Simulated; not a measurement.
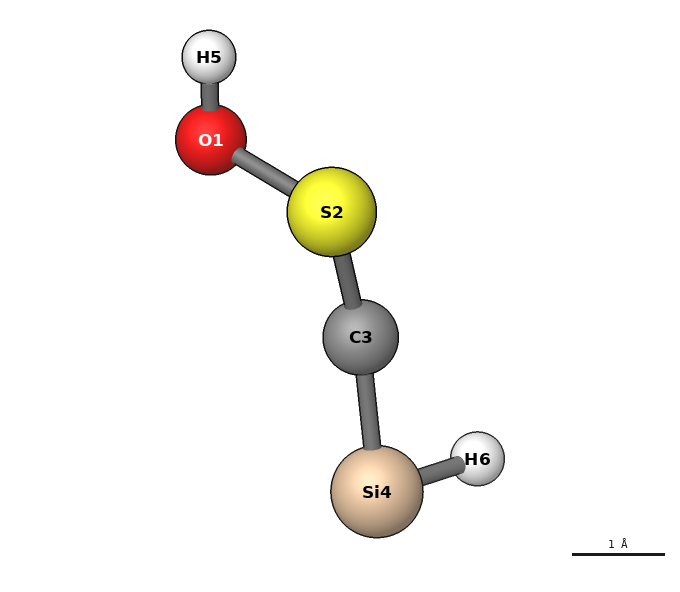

The atoms are numbered. The computed structure is the end point of a PBE-D4/def2-SVP optimisation. No frequency run is at hand to confirm it as a minimum.

What are the angles S2–O1–H5, O1–S2–C3, S2–C3–Si4, C3–Si4–H6?

```tsv
angle	degrees
S2–O1–H5	103.7
O1–S2–C3	109.0
S2–C3–Si4	167.2
C3–Si4–H6	92.2
```

Cost: the calculation behind this (6 atoms in its input) needed 20 s of wall time on 2 threads of Arm Neoverse V2. The host was shared with other jobs. The program was a development build.
